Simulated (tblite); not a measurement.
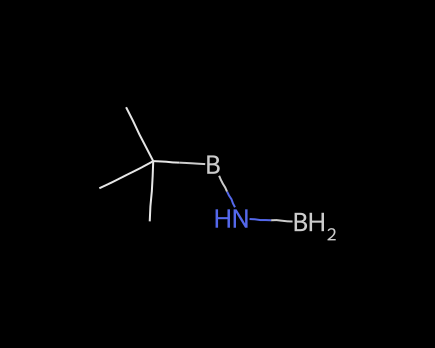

The picture comes from a calculation with tblite.

The species is neutral and a spin doublet.

Question: Transcribe the drawing into SMILES.

Answer: BN[B]C(C)(C)C

Question: What is the molecular formula?

Answer: C4H12B2N.

Cost: the GFN2-xTB harmonic vibrations run behind this (19 atoms in its input) took 0.43 s of wall time on one thread of Arm Neoverse V2, with a peak memory of 0.18 GiB. The host was shared, so the time is rough.
